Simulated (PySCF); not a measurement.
Geometry relaxation, with input and output: C3H9AlF (charge −1)

The run: geometry relaxation of C3H9AlF, charge −1. Method and program: PBE0-D3(BJ)/ma-def2-SVP geometry optimisation, gas phase (PySCF 2.14.0).

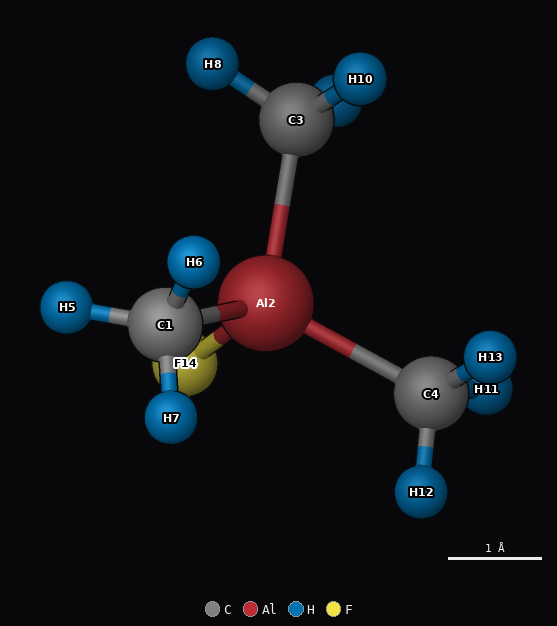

Fig. 1: The input geometry (ball-and-stick view, seen at a tilt; atoms are numbered from 1 in the order of the input). Sticks mark near contacts.

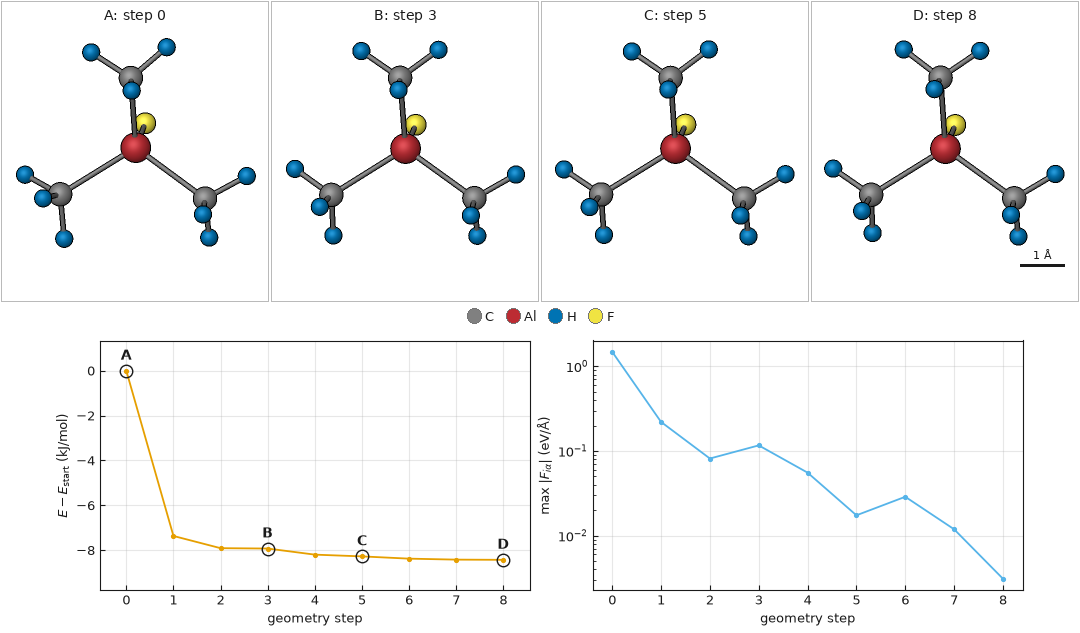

Fig. 2: Frames of the relaxation (ball-and-stick view, seen at a tilt) above the curves, on which the letters mark them (steps are counted from 0).

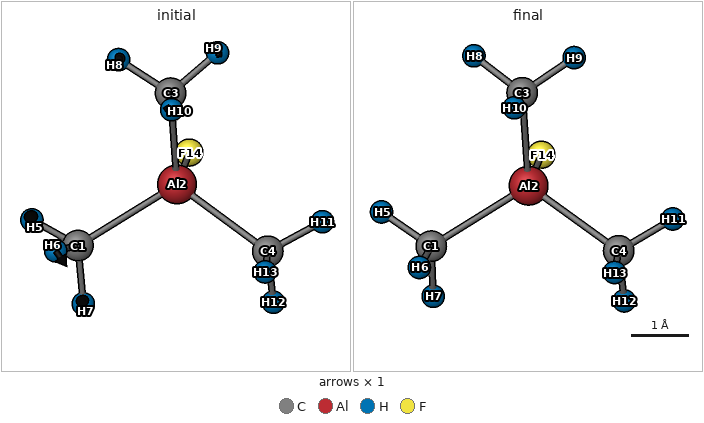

Fig. 3: Before (left) and after (right) the relaxation, at one scale (ball-and-stick view, seen at a tilt). The black arrows give the displacements, at true length. H6 moves most after the best rigid fit: 0.36 Å. Largest moves by element: H 0.36 Å, Al 0.06 Å, C 0.04 Å, F 0.04 Å. Among the contacts that change: Al2–F14 1.705 → 1.757 Å, Al2–C3 2.050 → 2.018 Å, C1–H5 1.097 → 1.107 Å. After 8 geometry steps the energy has fallen by 8.43 kJ/mol. The largest force component goes from 1.5 to 0.0031 eV/Å. (Atoms are counted from 1 in the order of the input.)

These pictures come from the run below.

### Input file
```
{"job": {"xc": "PBE0", "basis": "ma-def2-SVP", "d3": "d3bj", "grid": 1, "kind": "geom"}, "charge": -1, "multiplicity": 1}
C     -1.359330     1.381797     0.075767
Al     0.038420     0.037056    -0.593833
C      1.867695     0.486530     0.215989
C     -0.495805    -1.872686    -0.069868
H     -1.318429     2.339092    -0.459265
H     -1.240666     1.633461     1.136167
H     -2.394041     1.031894    -0.029247
H      2.148027     1.541105     0.098939
H      2.691401    -0.085413    -0.229389
H      1.917234     0.286013     1.292686
H      0.198114    -2.633183    -0.450037
H     -1.484579    -2.163986    -0.446587
H     -0.536510    -2.029107     1.014572
F      0.136995     0.140266    -2.292505
```

The first line tells a small driver script what to run in PySCF; the rest is the geometry in Å.

Launch command:
```bash
OMP_NUM_THREADS=1 python <driver script> task.json out
```

### The program's output
```
step   0  E = -461.56943821  max force = 0.028838
step   1  E = -461.57224300  max force = 0.004289
step   2  E = -461.57245027  max force = 0.001585
step   3  E = -461.57245641  max force = 0.002266
step   4  E = -461.57255993  max force = 0.001079
step   5  E = -461.57258968  max force = 0.000338
step   6  E = -461.57262805  max force = 0.000560
step   7  E = -461.57264463  max force = 0.000232
step   8  E = -461.57264806  max force = 0.000061
optimisation converged
```

### Trajectory as extended XYZ (Å, eV, eV/Å), 9 frames, from step=0 to step=8
```
14
Properties=species:S:1:pos:R:3:forces:R:3 step=0 energy=-12559.94416
C    -1.3593    1.3818    0.0758    0.2576  -0.2767  -0.2164
Al    0.0384    0.0371   -0.5938   -0.0720  -0.0872   1.4829
C     1.8677    0.4865    0.2160   -0.3382  -0.0608  -0.2650
C    -0.4958   -1.8727   -0.0699    0.1022   0.3843  -0.2000
H    -1.3184    2.3391   -0.4593    0.1196   0.2726  -0.2320
H    -1.2407    1.6335    1.1362    0.1493  -0.0069   0.3896
H    -2.3940    1.0319   -0.0293   -0.2930  -0.2185  -0.0962
H     2.1480    1.5411    0.0989   -0.0172   0.3647  -0.0956
H     2.6914   -0.0854   -0.2294    0.1892  -0.2563  -0.2093
H     1.9172    0.2860    1.2927   -0.1180  -0.1093   0.3820
H     0.1981   -2.6332   -0.4500    0.2964  -0.1550  -0.1726
H    -1.4846   -2.1640   -0.4466   -0.3318   0.0183  -0.1729
H    -0.5365   -2.0291    1.0146    0.0227   0.0921   0.4046
F     0.1370    0.1403   -2.2925    0.0333   0.0388  -0.9990
14
Properties=species:S:1:pos:R:3:forces:R:3 step=1 energy=-12560.02048
C    -1.3675    1.3392    0.0992   -0.0927   0.1042   0.0548
Al    0.0174    0.0206   -0.5438    0.0579   0.0487  -0.2204
C     1.8490    0.5287    0.1356    0.1106   0.0106   0.0952
C    -0.4549   -1.8624   -0.0029   -0.0441  -0.1456   0.0466
H    -1.2857    2.3085   -0.4307    0.0319  -0.0257  -0.0047
H    -1.2625    1.5662    1.1796    0.0193  -0.0463  -0.0334
H    -2.4081    0.9891   -0.0479    0.0383  -0.0243  -0.0231
H     2.1025    1.5935   -0.0337   -0.0513  -0.0154  -0.0289
H     2.6588   -0.0650   -0.3317   -0.0460  -0.0141  -0.0148
H     1.9286    0.3585    1.2289   -0.0196   0.0091  -0.0361
H     0.2677   -2.6091   -0.3864    0.0084   0.0439  -0.0107
H    -1.4498   -2.1651   -0.3846    0.0157   0.0315  -0.0067
H    -0.4881   -1.9958    1.0975    0.0111   0.0554  -0.0383
F     0.0571    0.0859   -2.3115   -0.0396  -0.0320   0.2205
14
Properties=species:S:1:pos:R:3:forces:R:3 step=2 energy=-12560.02612
C    -1.3428    1.3651    0.1010   -0.0419   0.0211   0.0208
Al    0.0104    0.0118   -0.5386    0.0184   0.0270  -0.0815
C     1.8611    0.5035    0.0996    0.0390   0.0151   0.0210
C    -0.4834   -1.8563    0.0379   -0.0070  -0.0484   0.0156
H    -1.2267    2.3366   -0.4171    0.0145  -0.0143   0.0045
H    -1.2472    1.5679    1.1858   -0.0024  -0.0165  -0.0113
H    -2.3841    1.0315   -0.0729    0.0118   0.0071  -0.0075
H     2.1067    1.5638   -0.1045   -0.0086  -0.0183  -0.0093
H     2.6503   -0.1074   -0.3796   -0.0229  -0.0019   0.0018
H     1.9615    0.3565    1.1930   -0.0008   0.0086  -0.0101
H     0.2413   -2.6053   -0.3357   -0.0076   0.0089   0.0033
H    -1.4790   -2.1560   -0.3421    0.0080   0.0093  -0.0006
H    -0.5148   -1.9620    1.1401    0.0034   0.0142  -0.0144
F     0.0117    0.0431   -2.2987   -0.0038  -0.0120   0.0678
14
Properties=species:S:1:pos:R:3:forces:R:3 step=3 energy=-12560.02629
C    -1.4464    1.2541    0.1018    0.0808   0.0020  -0.0154
Al    0.0030    0.0005   -0.5339   -0.0130   0.0032   0.0859
C     1.8257    0.6546    0.0381   -0.0457  -0.0614  -0.0257
C    -0.3356   -1.8849    0.1041   -0.0219   0.0584  -0.0273
H    -1.3233    2.2491   -0.3667   -0.0336   0.0164   0.0219
H    -1.3973    1.4011    1.1973   -0.0296   0.0166   0.0178
H    -2.4667    0.9019   -0.1386   -0.0030  -0.0070  -0.0075
H     2.0177    1.7056   -0.2479   -0.0011   0.0000  -0.0071
H     2.6183    0.0375   -0.4261    0.0314   0.0217   0.0199
H     1.9555    0.5824    1.1344    0.0232   0.0132   0.0174
H     0.4175   -2.6048   -0.2669    0.0039  -0.0042   0.0022
H    -1.3242   -2.2322   -0.2514    0.0005  -0.0445   0.0177
H    -0.3424   -1.9530    1.2083   -0.0026  -0.0211   0.0169
F    -0.0357   -0.0191   -2.2841    0.0109   0.0066  -0.1165
14
Properties=species:S:1:pos:R:3:forces:R:3 step=4 energy=-12560.02910
C    -1.3820    1.3252    0.1082    0.0286  -0.0190  -0.0281
Al    0.0024    0.0035   -0.5360   -0.0038  -0.0125   0.0555
C     1.8572    0.5595    0.0364   -0.0380  -0.0049  -0.0113
C    -0.4323   -1.8636    0.0998    0.0150   0.0330  -0.0207
H    -1.2392    2.3185   -0.3578   -0.0088   0.0101   0.0110
H    -1.3354    1.4700    1.2045   -0.0097   0.0011   0.0059
H    -2.4105    0.9971   -0.1342   -0.0060   0.0108   0.0015
H     2.0765    1.6062   -0.2475    0.0150   0.0006   0.0005
H     2.6343   -0.0740   -0.4313    0.0108  -0.0004   0.0064
H     1.9911    0.4840    1.1324    0.0078   0.0077   0.0062
H     0.3077   -2.6028   -0.2609   -0.0043  -0.0132   0.0067
H    -1.4247   -2.1947   -0.2602   -0.0036  -0.0100   0.0050
H    -0.4476   -1.9292    1.2046   -0.0021  -0.0110   0.0062
F    -0.0318   -0.0069   -2.2897   -0.0010   0.0077  -0.0448
14
Properties=species:S:1:pos:R:3:forces:R:3 step=5 energy=-12560.02991
C    -1.3855    1.3226    0.0964   -0.0006  -0.0151   0.0060
Al    0.0058    0.0040   -0.5372   -0.0124  -0.0019   0.0048
C     1.8520    0.5636    0.0560    0.0009   0.0007  -0.0174
C    -0.4263   -1.8664    0.0895    0.0007   0.0123   0.0015
H    -1.2398    2.3224   -0.3548    0.0046   0.0020   0.0020
H    -1.3544    1.4559    1.1951   -0.0067   0.0000  -0.0003
H    -2.4117    0.9980   -0.1610   -0.0005   0.0069  -0.0025
H     2.0781    1.6065   -0.2375    0.0071  -0.0017   0.0004
H     2.6359   -0.0752   -0.3934    0.0044   0.0000   0.0070
H     1.9744    0.5024    1.1545   -0.0057   0.0030  -0.0009
H     0.3139   -2.6057   -0.2715   -0.0013  -0.0006   0.0015
H    -1.4185   -2.2010   -0.2686    0.0006  -0.0006   0.0001
H    -0.4409   -1.9355    1.1944   -0.0005  -0.0056  -0.0014
F    -0.0177    0.0010   -2.2935    0.0094   0.0005  -0.0007
14
Properties=species:S:1:pos:R:3:forces:R:3 step=6 energy=-12560.03096
C    -1.3970    1.3088    0.0961   -0.0208   0.0072   0.0119
Al    0.0054    0.0036   -0.5380   -0.0009   0.0019  -0.0288
C     1.8470    0.5799    0.0520    0.0211   0.0055   0.0056
C    -0.4103   -1.8690    0.0915   -0.0018  -0.0150   0.0109
H    -1.2346    2.3239   -0.3136    0.0084  -0.0044  -0.0021
H    -1.4029    1.4042    1.1993    0.0017  -0.0042  -0.0031
H    -2.4163    1.0000   -0.2050    0.0027   0.0006  -0.0033
H     2.0804    1.6101   -0.2784   -0.0022  -0.0015  -0.0015
H     2.6369   -0.0762   -0.3608   -0.0043  -0.0031   0.0011
H     1.9569    0.5624    1.1537   -0.0078   0.0001  -0.0043
H     0.3353   -2.6034   -0.2686   -0.0004   0.0062  -0.0024
H    -1.4002   -2.2162   -0.2612    0.0026   0.0089  -0.0037
H    -0.4207   -1.9371    1.1968    0.0004   0.0021  -0.0039
F    -0.0149    0.0019   -2.2956    0.0012  -0.0043   0.0235
14
Properties=species:S:1:pos:R:3:forces:R:3 step=7 energy=-12560.03141
C    -1.4048    1.3022    0.0877   -0.0069   0.0054   0.0069
Al    0.0082    0.0033   -0.5377   -0.0097  -0.0026  -0.0108
C     1.8452    0.5887    0.0587    0.0111   0.0061  -0.0024
C    -0.4020   -1.8700    0.0940    0.0007  -0.0089   0.0067
H    -1.2238    2.3264   -0.2904    0.0050  -0.0026  -0.0021
H    -1.4433    1.3685    1.1923    0.0019  -0.0013  -0.0008
H    -2.4161    1.0078   -0.2522    0.0011  -0.0017  -0.0027
H     2.0864    1.6072   -0.3010    0.0003   0.0001   0.0006
H     2.6373   -0.0829   -0.3235   -0.0024  -0.0029   0.0002
H     1.9408    0.6054    1.1617   -0.0071  -0.0019  -0.0019
H     0.3459   -2.6014   -0.2672    0.0010   0.0019  -0.0022
H    -1.3909   -2.2199   -0.2585    0.0003   0.0065  -0.0037
H    -0.4113   -1.9383    1.1991    0.0001   0.0016   0.0001
F    -0.0066   -0.0040   -2.2947    0.0044   0.0005   0.0119
14
Properties=species:S:1:pos:R:3:forces:R:3 step=8 energy=-12560.03150
C    -1.3977    1.3112    0.0839   -0.0026   0.0002   0.0005
Al    0.0094    0.0037   -0.5373   -0.0007  -0.0004  -0.0016
C     1.8479    0.5778    0.0663    0.0022   0.0022   0.0022
C    -0.4131   -1.8682    0.0905   -0.0001  -0.0024   0.0014
H    -1.2028    2.3359   -0.2858    0.0028  -0.0014  -0.0012
H    -1.4469    1.3705    1.1885    0.0014  -0.0008   0.0002
H    -2.4076    1.0280   -0.2689   -0.0003   0.0002  -0.0004
H     2.1011    1.5913   -0.2989    0.0009   0.0014  -0.0005
H     2.6372   -0.1041   -0.3033   -0.0018  -0.0021  -0.0008
H     1.9331    0.6022    1.1700   -0.0018  -0.0009  -0.0002
H     0.3318   -2.6021   -0.2719    0.0004  -0.0006  -0.0008
H    -1.4031   -2.2107   -0.2663    0.0003   0.0031  -0.0014
H    -0.4255   -1.9401    1.1953   -0.0002   0.0012   0.0004
F     0.0012   -0.0026   -2.2938   -0.0004   0.0003   0.0021
```

### Summary

- outcome: converged
- total energy: −461.572648 hartree
- point group: C3v
- hardware: 1 CPU thread, shared host
- wall time: 58 s
- peak memory: 0.58 GiB

Hardware: one thread of Arm Neoverse V1. The machine was shared with other jobs.
